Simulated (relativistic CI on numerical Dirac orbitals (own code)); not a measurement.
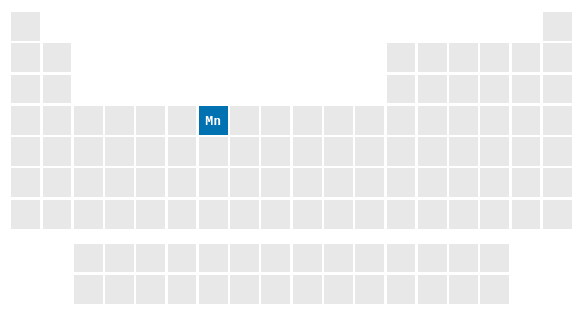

Fig. 1: The place of manganese in the periodic table.

# Relativistic CI calculation for Mn²²⁺

Mn²²⁺. Level asked for: Dirac-Coulomb-Breit CI, KLI orbitals optimised for each configuration, model QED (radiative potential, 1s self-energy scaled to tabulated hydrogen-like ionisation energies), numerical settings as typed (relativistic CI on numerical Dirac orbitals, in-house).

### The input
```
atom Mn  Z=25  charge=21  electrons=4
nucleus A=55  rms_radius_fm=3.7057
hamiltonian dirac-coulomb  breit=on  qed=on  c_scale=1
orbitals kli  potential=per-configuration
slater_scale 1
correlation none
mixing on
grid step=0.0125 r_max=4.9
scf mixing=0.4 start=green max_iterations=51 tolerance=2e-08 node_fill=0.05
configurations
  [He] 2s
  [He] 2p
end
```

Hardware: 1 CPU thread, shared host.

Launched within a batch (the task file carries these settings):
```bash
python <driver script> task.json out
```

The program writes its results to a structured record and prints no log; tables and figures of this report are taken from that record.

### Outcome

| quantity | value |
| --- | --- |
| outcome | refused by the program |

### What went wrong

One thing in this input was made wrong on purpose: charge. The program refused the input; the driver noted: configuration [He] 2s has 3 electrons, the ion has 4.
